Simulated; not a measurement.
```xyz
18

C     0.0806   -1.5414    0.0920
C     0.3748   -0.0827   -0.2243
C     1.8605    0.1204   -0.4651
C    -0.4288    0.3811   -1.4299
O     0.0561    0.7291    0.9088
Si   -1.3754    0.9637    1.6677
H     0.6239   -1.8526    0.9867
H    -0.9866   -1.7018    0.2649
H     0.3858   -2.1817   -0.7384
H     2.0697    1.1738   -0.6609
H     2.1984   -0.4681   -1.3208
H     2.4296   -0.1842    0.4152
H    -0.2499    1.4413   -1.6204
H    -0.1428   -0.1835   -2.3200
H    -1.5006    0.2366   -1.2713
H    -1.9398   -0.2996    2.2204
H    -1.0885    1.9022    2.7778
H    -2.4043    1.5588    0.7695
```

Geometry: PBE0-D4/def2-TZVP.

Level of theory: RKS PBE0-D4/def2-TZVPP.

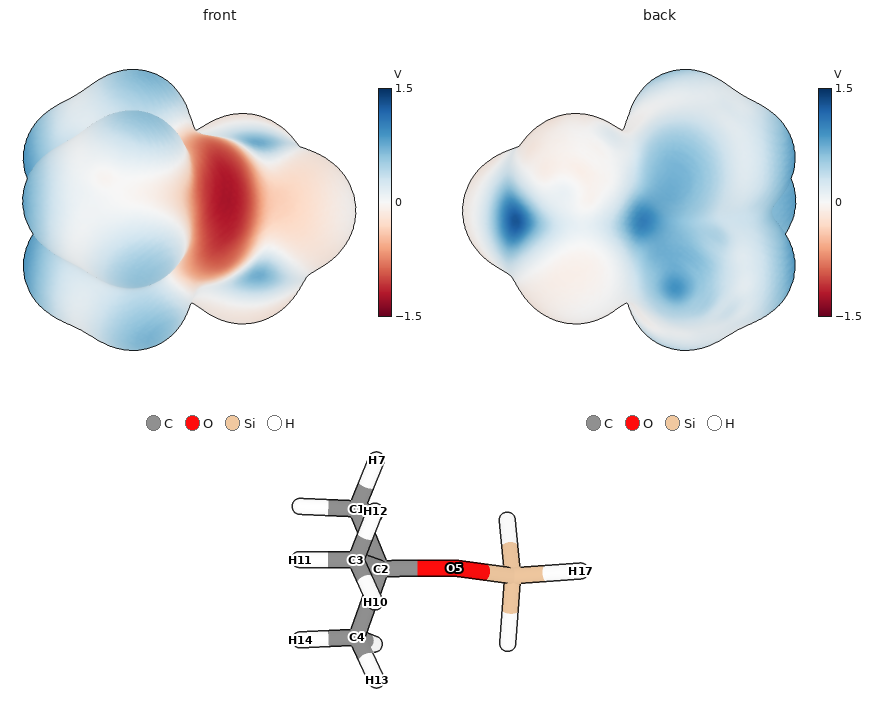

C4H12OSi (SMILES CC(C)(C)O[SiH3]). The electrostatic potential painted on the density surface at 0.002 e/bohr³, seen from the front and from behind; red is negative and blue positive. The bare structure is drawn below in the same view.

Which sites attract a positive test charge, and which a negative one?

Answer. A positive charge is drawn to the negative regions and a negative charge to the positive ones. The most negative region (about −1.2 V, or −28 kcal/mol for a unit charge) lies over O5, the most positive (about +1.0 V, or +23 kcal/mol for a unit charge) over Si6. O5 is a likely acceptor of a hydrogen bond.

Run time: a run of the PBE0-D4/def2-TZVPP single point behind this (18 atoms in its input) needed 7.5 s on 4 threads of Arm Neoverse V2. The command was `dft run in.yaml --threads 4 --pin off --events-out ev --progress --plain --max-ram 11315MiB`. The host was shared with other jobs. The program was a development build.
